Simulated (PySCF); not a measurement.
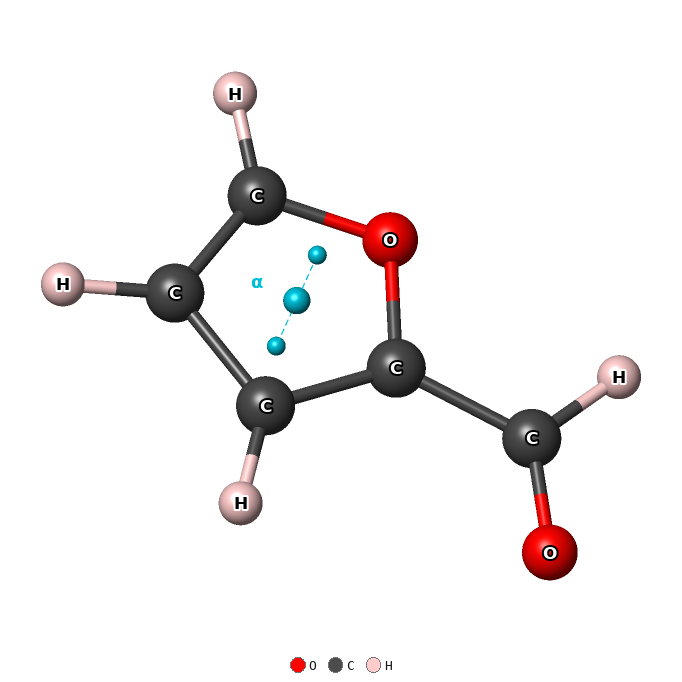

The small points mark where nucleus-independent chemical shifts (NICS) were computed: at the centre of each lettered ring and 1 Å above and below it. The computed structure is the end point of a PBE0-D3(BJ)/def2-SVP optimisation. No frequency run is at hand to confirm it as a minimum. Level of theory: GIAO PBE0/pcSseg-1 NMR shielding, non-relativistic, gas phase (PySCF 2.14.0).

Give NICS(0), NICS(1) and the out-of-plane component NICS(1)zz for each ring (means of the two sides).

```
ring  members  NICS(0)  NICS(1)  NICS(1)zz
   α      C4O    −11.9    −10.7      −26.7
```

Values in ppm.

Question. What do the values say about the ring currents?

Answer. Ring α: diatropic, as in an aromatic ring. NICS is one index among several.

The PBE0/pcSseg-1 NMR shielding run behind this (11 atoms in its input) took 8.9 s of wall time on one thread (processor not recorded).
